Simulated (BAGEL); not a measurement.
**ScNH3ClO (SMILES [NH2][Sc]([OH])[Cl]): HF/def2-SVP (density fitting with qzvpp-jkfit)**

What is the vertical ionisation energy of ScNH3ClO at HF/def2-SVP (density fitting with qzvpp-jkfit)? 

The calculation is run with BAGEL 1.2.2.

1 further run of the same task is left out (set aside as unsound or not needed). Runs told in other sessions of the task aren't counted.

### Step 1. The system as given

The species is ScNH3ClO (7 atoms), meant as a singlet with charge 0. As SMILES, `[NH2][Sc]([OH])[Cl]`. The shape is that of a PBE0-D4/def2-TZVP optimisation. This is one conformer, not always the lowest.

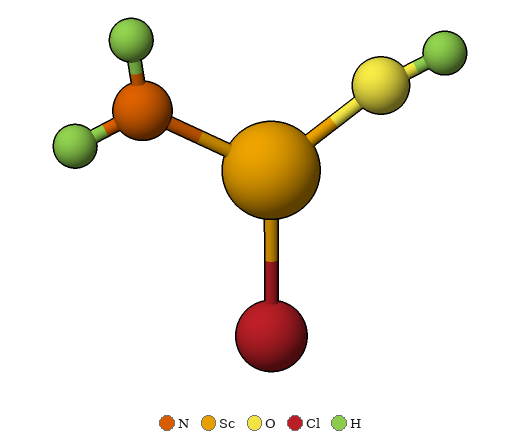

The structure, seen from a chosen angle (nitrogen orange, scandium amber, oxygen yellow, chlorine red, hydrogen green).

### Step 2. The energy at HF/def2-SVP (density fitting with qzvpp-jkfit)

input.json

```json
{ "bagel" : [

{
  "title" : "molecule",
  "basis" : "svp",
  "df_basis" : "qzvpp-jkfit",
  "angstrom" : true,
  "geometry" : [
    { "atom" : "N", "xyz" : [      -0.715800,       1.249200,      -0.062200 ] },
    { "atom" : "Sc", "xyz" : [      -0.029000,      -0.581900,      -0.228700 ] },
    { "atom" : "O", "xyz" : [       1.509800,      -0.922800,       0.742800 ] },
    { "atom" : "Cl", "xyz" : [      -1.189900,      -2.075800,      -1.587100 ] },
    { "atom" : "H", "xyz" : [      -1.543800,       1.607300,      -0.522700 ] },
    { "atom" : "H", "xyz" : [      -0.317500,       1.998200,       0.489000 ] },
    { "atom" : "H", "xyz" : [       2.286200,      -1.274100,       1.169000 ] }
  ]
},

{
  "title" : "hf"
},

{
  "title" : "print",
  "file" : "orbitals.molden",
  "orbitals" : true
}

]}
```

The run is started by

```sh
BAGEL_NUM_THREADS=1 BAGEL input.json > input.out
```

The log of the run:

```text
* using 1 threads per process

  ===============================================================
  ===============================================================

  *** Geometry ***

  { "atom" : "N", "xyz" : [     -1.352666,      2.360646,     -0.117541 ] },
  { "atom" : "Sc", "xyz" : [     -0.054802,     -1.099632,     -0.432180 ] },
  { "atom" : "O", "xyz" : [      2.853109,     -1.743839,      1.403689 ] },
  { "atom" : "Cl", "xyz" : [     -2.248585,     -3.922693,     -2.999184 ] },
  { "atom" : "H", "xyz" : [     -2.917359,      3.037357,     -0.987760 ] },
  { "atom" : "H", "xyz" : [     -0.599988,      3.776051,      0.924076 ] },
  { "atom" : "H", "xyz" : [      4.320292,     -2.407700,      2.209090 ] },

  Number of auxiliary basis functions:      600

  Since a DF basis is specified, we compute 2- and 3-index integrals:
    o Being stored without compression. Storage requirement is 0.041 GB

  Number of basis functions:       92
  Number of electrons      :       56

    * METHOD: MOLECULE                             0.31

  *** RHF ***

  === Nuclear Repulsion ===
   248.2390772295

      * DIIS with orbital gradients will be used.

  === RHF iteration (svp) ===
      0      -1349.83601779          0.02319075           0.08
      1      -1350.01294717          0.01769975           0.09
      2      -1350.17807935          0.00123008           0.08
      3      -1350.17927246          0.00046475           0.09
      4      -1350.17945758          0.00017504           0.09
      5      -1350.17948020          0.00003424           0.08
      6      -1350.17948229          0.00001245           0.09
      7      -1350.17948255          0.00000295           0.08
      8      -1350.17948257          0.00000127           0.09
      9      -1350.17948257          0.00000060           0.08
     10      -1350.17948257          0.00000016           0.08
     11      -1350.17948257          0.00000006           0.09
     12      -1350.17948257          0.00000002           0.09
     13      -1350.17948257          0.00000001           0.09
    * SCF iteration converged.

    * Permanent dipole moment:
           (   -0.668325,    -0.596755,    -0.687962) a.u.

    * METHOD: HF                                   1.41

    * METHOD: PRINT                                0.02

  ===============================================================
```

Run time: 1.9 s. Hardware: 1 thread of Arm Neoverse V2, shared host; peak memory 0.15 GiB.

### Step 3. The doublet cation at the same level

hf.json

```json
{ "bagel": [

{
  "title": "molecule",
  "basis": "svp",
  "df_basis": "qzvpp-jkfit",
  "angstrom": true,
  "geometry": [
    { "atom": "N", "xyz": [   -0.715800,    1.249200,   -0.062200 ] },
    { "atom": "Sc", "xyz": [   -0.029000,   -0.581900,   -0.228700 ] },
    { "atom": "O", "xyz": [    1.509800,   -0.922800,    0.742800 ] },
    { "atom": "Cl", "xyz": [   -1.189900,   -2.075800,   -1.587100 ] },
    { "atom": "H", "xyz": [   -1.543800,    1.607300,   -0.522700 ] },
    { "atom": "H", "xyz": [   -0.317500,    1.998200,    0.489000 ] },
    { "atom": "H", "xyz": [    2.286200,   -1.274100,    1.169000 ] }
  ]
},
{ "title": "uhf", "charge": 1, "nopen": 1 },
{ "title": "print", "file": "orbitals.molden", "orbitals": true }

]}
```

The run is started by

```sh
BAGEL_NUM_THREADS=1 BAGEL hf.json > hf.out
```

The log of the run:

```text
* using 1 threads per process

  ===============================================================
  ===============================================================

  *** Geometry ***

  { "atom" : "N", "xyz" : [     -1.352666,      2.360646,     -0.117541 ] },
  { "atom" : "Sc", "xyz" : [     -0.054802,     -1.099632,     -0.432180 ] },
  { "atom" : "O", "xyz" : [      2.853109,     -1.743839,      1.403689 ] },
  { "atom" : "Cl", "xyz" : [     -2.248585,     -3.922693,     -2.999184 ] },
  { "atom" : "H", "xyz" : [     -2.917359,      3.037357,     -0.987760 ] },
  { "atom" : "H", "xyz" : [     -0.599988,      3.776051,      0.924076 ] },
  { "atom" : "H", "xyz" : [      4.320292,     -2.407700,      2.209090 ] },

  Number of auxiliary basis functions:      600

  Since a DF basis is specified, we compute 2- and 3-index integrals:
    o Being stored without compression. Storage requirement is 0.041 GB

  Number of basis functions:       92
  Number of electrons      :       56

    * METHOD: MOLECULE                             0.31

  *** Open-shell HF ***

  === Nuclear Repulsion ===
   248.2390772295

      * DIIS with orbital gradients will be used.

  === UHF iteration (svp) ===
      0      -1349.62662553          0.03662594           0.17
      1      -1349.73507875          0.03283612           0.17
      2      -1349.80096653          0.02366980           0.17
      3      -1349.88173918          0.00096356           0.17
      4      -1349.88205228          0.00033047           0.17
      5      -1349.88212032          0.00010524           0.17
      6      -1349.88214072          0.00003229           0.17
      7      -1349.88214613          0.00001048           0.17
      8      -1349.88214763          0.00000374           0.17
      9      -1349.88214801          0.00000155           0.17
     10      -1349.88214810          0.00000087           0.17
     11      -1349.88214812          0.00000028           0.17
     12      -1349.88214812          0.00000010           0.17
     13      -1349.88214812          0.00000004           0.17
     14      -1349.88214812          0.00000001           0.17
     15      -1349.88214812          0.00000001           0.17
    * SCF iteration converged.

    * S^2 (UHF) is 0.7572

    * Permanent dipole moment:
           (   -0.067174,    -3.384983,    -1.257256) a.u.

    * METHOD: UHF                                  2.91

    * METHOD: PRINT                                0.02

  ===============================================================
```

Run time: 3.6 s. Hardware: 1 thread of Arm Neoverse V2, shared host; peak memory 0.15 GiB.

### Step 4. Summary of results

At HF/def2-SVP (density fitting with qzvpp-jkfit):

| quantity | value |
| --- | --- |
| singlet ScNH3ClO: total energy | -1350.17948 Eh |
| singlet ScNH3ClO: dipole moment | 2.87 D |
| singlet ScNH3ClO: HOMO energy | -10.50 eV |
| singlet ScNH3ClO: LUMO energy | 0.86 eV |
| singlet ScNH3ClO: HOMO–LUMO gap | 11.36 eV |
| doublet cation: total energy | -1349.88215 Eh |
| doublet cation: ⟨S²⟩ | 0.757 |
| vertical ionisation energy (to the doublet cation) | 8.091 eV |

In words: Removing an electron at fixed nuclei costs 8.09 eV (187 kcal/mol). The negative HOMO energy of the first species, 10.50 eV, lies 2.41 eV above that difference.
